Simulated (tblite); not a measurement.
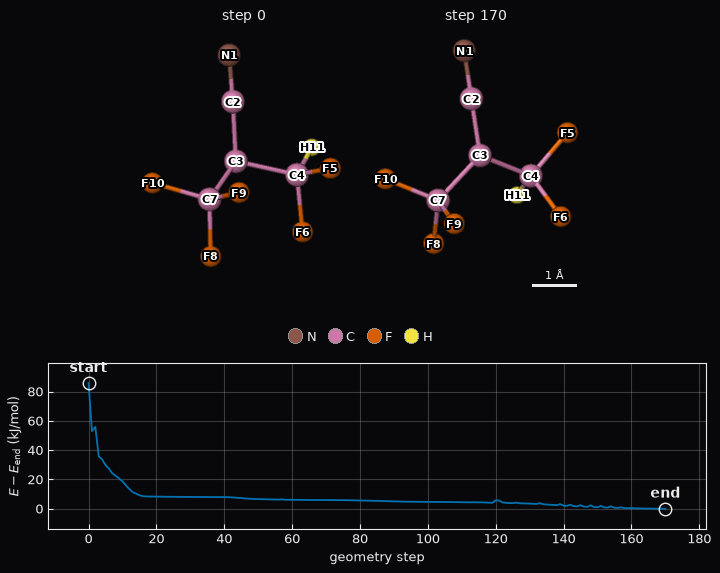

First and last geometry of a relaxation of C₄HF₅N (multiplicity 2), with the history of the run. The picture is a ball-and-stick view, seen at a tilt.

Theory: tblite 0.8.0, GFN2-xTB geometry optimisation, gas phase. 

> What do the curves and the structures tell?

It converged. The energy falls by 85.8 kJ/mol in 170 geometry steps. The atom that moves furthest after the best rigid fit is F5 (1.58 Å). By element the largest moves are F 1.58 Å, H 1.27 Å, C 0.57 Å, N 0.22 Å. Among the contacts that change: C2–C3 1.473 → 1.369 Å, C7–F10 1.395 → 1.334 Å, C4–F6 1.408 → 1.352 Å, C7–F9 1.387 → 1.338 Å. Bond angles that change, for instance: C2–C3–C4 109.1° → 122.5°, C2–C3–C7 107.9° → 120.2°, F5–C4–H11 112.9° → 108.2°.

```
step  E − E(0), kJ/mol
   0              0.00
   1            -32.79
   2            -29.94
   3            -50.02
   4            -52.07
   5            -56.01
   6            -58.34
   7            -61.61
   8            -63.29
   9            -65.09
  10            -67.15
  18            -77.44
  27            -77.66
  35            -77.72
  44            -78.38
  52            -79.31
  61            -79.71
  69            -79.81
  77            -79.97
  86            -80.44
  94            -80.98
 103            -81.15
 111            -81.34
 119            -81.75
 128            -82.10
 136            -82.97
 145            -83.37
 153            -84.99
 162            -85.55
 170            -85.77
```

Time and hardware: the GFN2-xTB geometry optimisation behind this (11 atoms in its input) took 1 s of wall time on one thread of Arm Neoverse V1, with a peak memory of 0.18 GiB. The host was shared with other jobs, which can slow a run.
